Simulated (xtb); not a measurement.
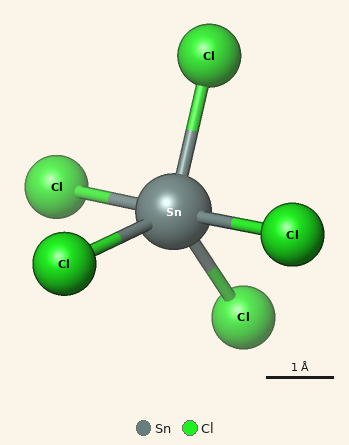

*The structure (ball-and-stick view, seen at a tilt). Sticks mark near contacts.*

Bond lengths as drawn: Cl–Sn 2.41 to 2.46 Å.

## Run report: SnCl$_{5}$ (charge −1), energy and gradient calculation

System: SnCl$_{5}$, charge −1, SMILES [Cl][Sn-]([Cl])([Cl])([Cl])[Cl].
Method: GFN1-xTB (xtb 6.7.1).

The geometry comes from this level: GFN2-xTB.

Input file (in.coord):
```
$coord angs
     0.0014700    -0.0029900     0.0033800  Sn
    -0.0073300    -0.0236300     2.4631300  Cl
     0.0444400    -0.0112100    -2.4554600  Cl
     2.4215800     0.0397900     0.0211000  Cl
    -1.2225600     2.0766300    -0.0267600  Cl
    -1.2376100    -2.0786000    -0.0053900  Cl
$end
```

File .CHRG:
```
-1
```

File .UHF:
```
0
```

Hardware: 1 thread of Arm Neoverse N1, 98 GiB of memory available, shared host.

Command:
```bash
xtb in.coord --gfn 1 --grad -P 1 > xtb.out 2> xtb.err
```

Log:
```
* xtb version 6.7.1
   ID    Z sym.   atoms
    1   50 Sn     1
    2   17 Cl     2-6

           -------------------------------------------------
          |                Calculation Setup                |
           -------------------------------------------------

          program call               : xtb in.coord --gfn 1 --grad -P 1
          coordinate file            : in.coord
          omp threads                :                     1

           -------------------------------------------------
          |                 G F N 1 - x T B                 |
           -------------------------------------------------

      * Hamiltonian:
        H0-scaling (s, p, d)           1.850000    2.250000    2.000000
        zeta-weighting                 0.000000
      * Dispersion:
        s8                             2.400000
        a1                             0.630000
        a2                             5.000000
        s9                             0.000000
      * Repulsion:
        kExp                           1.500000
        rExp                           1.000000
      * Coulomb:
        alpha                          2.000000
        third order                    atomic
        anisotropic                    false
      * Halogen bond correction:
        rad-scale                      1.300000
        damping                        0.440000

          ...................................................
          :                      SETUP                      :
          :.................................................:
          :  # basis functions                  60          :
          :  # atomic orbitals                  54          :
          :  # shells                           18          :
          :  # electrons                        40          :
          :  # halogen bonds                     0          :
          :  max. iterations                   250          :
          :  Hamiltonian                  GFN1-xTB          :
          :  restarted?                      false          :
          :  GBSA solvation                  false          :
          :  PC potential                    false          :
          :  electronic temp.          300.0000000     K    :
          :  accuracy                    1.0000000          :
          :  -> integral cutoff          0.2500000E+02      :
          :  -> integral neglect         0.1000000E-07      :
          :  -> SCF convergence          0.1000000E-05 Eh   :
          :  -> wf. convergence          0.2000000E-04 e    :
          :  Broyden damping             0.4000000          :
          :  net charge                         -1          :
          :  unpaired electrons                  0          :
          ...................................................

 iter      E             dE          RMSdq      gap      omega  full diag
   1    -24.1926558 -0.241927E+02  0.378E+00    2.43       0.0  T
   2    -24.2032337 -0.105778E-01  0.237E+00    2.45       1.0  T
   3    -24.2032771 -0.434248E-04  0.658E-01    2.43       1.0  T
   4    -24.2032829 -0.586144E-05  0.350E-02    2.43       1.2  T
   5    -24.2032840 -0.102292E-05  0.561E-03    2.43       7.3  T
   6    -24.2032840 -0.459543E-07  0.168E-03    2.43      24.3  T
   7    -24.2032840 -0.439494E-08  0.223E-04    2.43     183.1  T
   8    -24.2032840 -0.195858E-09  0.354E-05    2.43    1154.2  T
   9    -24.2032840 -0.495959E-11  0.869E-07    2.43   46972.0  T

   *** convergence criteria satisfied after 9 iterations ***

         #    Occupation            Energy/Eh            Energy/eV
      -------------------------------------------------------------
         1        2.0000           -0.8128331             -22.1183
       ...           ...                  ...                  ...
        14        2.0000           -0.3336642              -9.0795
        15        2.0000           -0.3261451              -8.8749
        16        2.0000           -0.3249082              -8.8412
        17        2.0000           -0.3246061              -8.8330
        18        2.0000           -0.3244569              -8.8289
        19        2.0000           -0.3231891              -8.7944
        20        2.0000           -0.3226588              -8.7800 (HOMO)
        21                         -0.2333827              -6.3507 (LUMO)
        22                          0.0012349               0.0336
        23                          0.0057211               0.1557
        24                          0.0618707               1.6836
        25                          0.1030734               2.8048
       ...                                ...                  ...
        54                          0.8933555              24.3094
      -------------------------------------------------------------
                  HL-Gap            0.0892762 Eh            2.4293 eV
             Fermi-level           -0.2780208 Eh           -7.5653 eV

 SCC (total)                   0 d,  0 h,  0 min,  0.019 sec
 SCC setup                      ...        0 min,  0.000 sec (  0.482%)
 Dispersion                     ...        0 min,  0.000 sec (  0.157%)
 classical contributions        ...        0 min,  0.000 sec (  0.034%)
 integral evaluation            ...        0 min,  0.004 sec ( 23.340%)
 iterations                     ...        0 min,  0.007 sec ( 34.501%)
 molecular gradient             ...        0 min,  0.008 sec ( 40.166%)
 printout                       ...        0 min,  0.000 sec (  1.240%)

         :::::::::::::::::::::::::::::::::::::::::::::::::::::
         ::                     SUMMARY                     ::
         :::::::::::::::::::::::::::::::::::::::::::::::::::::
         :: total energy             -24.199867310244 Eh    ::
         :: gradient norm              0.005372185829 Eh/a0 ::
         :: HOMO-LUMO gap              2.429327707891 eV    ::
         ::.................................................::
         :: SCC energy               -24.203284020996 Eh    ::
         :: -> electrostatic           0.070793165438 Eh    ::
         :: repulsion energy           0.008145731194 Eh    ::
         :: dispersion energy         -0.004729020442 Eh    ::
         :: halogen bond corr.         0.000000000000 Eh    ::
         :: add. restraining           0.000000000000 Eh    ::
         :: total charge              -1.000000000000 e     ::
         :::::::::::::::::::::::::::::::::::::::::::::::::::::

           -------------------------------------------------
          |                Property Printout                |
           -------------------------------------------------

    * Orbital Energies and Occupations

         #    Occupation            Energy/Eh            Energy/eV
      -------------------------------------------------------------
         1        2.0000           -0.8128331             -22.1183
       ...           ...                  ...                  ...
         8        2.0000           -0.3660861              -9.9617
         9        2.0000           -0.3657134              -9.9516
        10        2.0000           -0.3438895              -9.3577
        11        2.0000           -0.3436639              -9.3516
        12        2.0000           -0.3377949              -9.1919
        13        2.0000           -0.3372083              -9.1759
        14        2.0000           -0.3336642              -9.0795
        15        2.0000           -0.3261451              -8.8749
        16        2.0000           -0.3249082              -8.8412
        17        2.0000           -0.3246061              -8.8330
        18        2.0000           -0.3244569              -8.8289
        19        2.0000           -0.3231891              -8.7944
        20        2.0000           -0.3226588              -8.7800 (HOMO)
        21                         -0.2333827              -6.3507 (LUMO)
        22                          0.0012349               0.0336
        23                          0.0057211               0.1557
        24                          0.0618707               1.6836
        25                          0.1030734               2.8048
        26                          0.1034347               2.8146
        27                          0.1086035               2.9553
        28                          0.1087858               2.9602
        29                          0.1114246               3.0320
        30                          0.1114992               3.0340
        31                          0.1118525               3.0437
       ...                                ...                  ...
        54                          0.8933555              24.3094
      -------------------------------------------------------------
                  HL-Gap            0.0892762 Eh            2.4293 eV
             Fermi-level           -0.2780208 Eh           -7.5653 eV

  Mulliken/CM5 charges         n(s)   n(p)   n(d)
     1      0.41415  0.43762   1.914  1.157  0.515
     2     -0.33165 -0.33605   1.960  5.379 -0.008
     3     -0.33310 -0.33750   1.960  5.381 -0.008
     4     -0.25172 -0.25657   1.961  5.299 -0.008
     5     -0.24785 -0.25279   1.960  5.295 -0.008
     6     -0.24983 -0.25471   1.960  5.297 -0.008

Wiberg/Mayer (AO) data.
largest (>0.10) Wiberg bond orders for each atom

 ---------------------------------------------------------------------------
     #   Z sym  total        # sym  WBO       # sym  WBO       # sym  WBO
 ---------------------------------------------------------------------------
     1  50      3.012 --     5      0.629     6      0.626     4      0.624
                             2      0.567     3      0.566
     2  17      1.008 --     1      0.567     4      0.132     6      0.131
                             5      0.130
     3  17      1.007 --     1      0.566     4      0.131     6      0.131
                             5      0.130
     4  17      1.096 --     1      0.624     2      0.132     3      0.131
                             5      0.106     6      0.104
     5  17      1.102 --     1      0.629     2      0.130     3      0.130
                             6      0.107     4      0.106
     6  17      1.099 --     1      0.626     2      0.131     3      0.131
                             5      0.107     4      0.104
 ---------------------------------------------------------------------------

Topologies differ in total number of bonds
Writing topology from bond orders to xtbtopo.mol

 dipole moment from electron density (au)
     X       Y       Z
  -0.0110   0.0014   0.0147  total (Debye):    0.047

           -------------------------------------------------
          | TOTAL ENERGY              -24.199867310244 Eh   |
          | GRADIENT NORM               0.005372185829 Eh/α |
          | HOMO-LUMO GAP               2.429327707891 eV   |
           -------------------------------------------------

------------------------------------------------------------------------
------------------------------------------------------------------------
 total:
 *  cpu-time:     0 d,  0 h,  0 min,  0.029 sec
 * ratio c/w:     0.999 speedup
 SCF:
 *  cpu-time:     0 d,  0 h,  0 min,  0.019 sec
 * ratio c/w:     0.999 speedup
```

Standard error:
```
normal termination of xtb
```

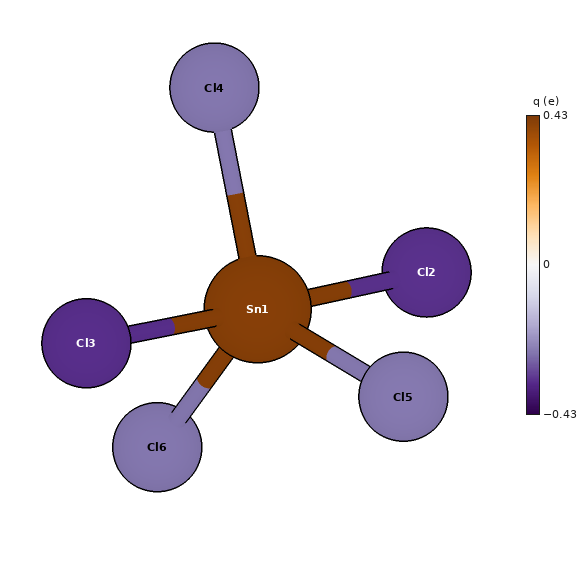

*Mulliken charges, as the colour of each atom (ball-and-stick view, seen at a tilt; atoms are numbered from 1 in the order of the input).*

By element: Sn +0.41 and Cl −0.33 to −0.25 e.

Key numbers:

```csv
quantity,value
outcome,converged
electrons treated,40
total energy,−24.199867 hartree
dispersion energy,−0.004729 hartree
basis functions,60
largest force,0.167 eV/Å
HOMO,−8.78 eV
LUMO,−6.35 eV
peak memory,0.071 GiB
```
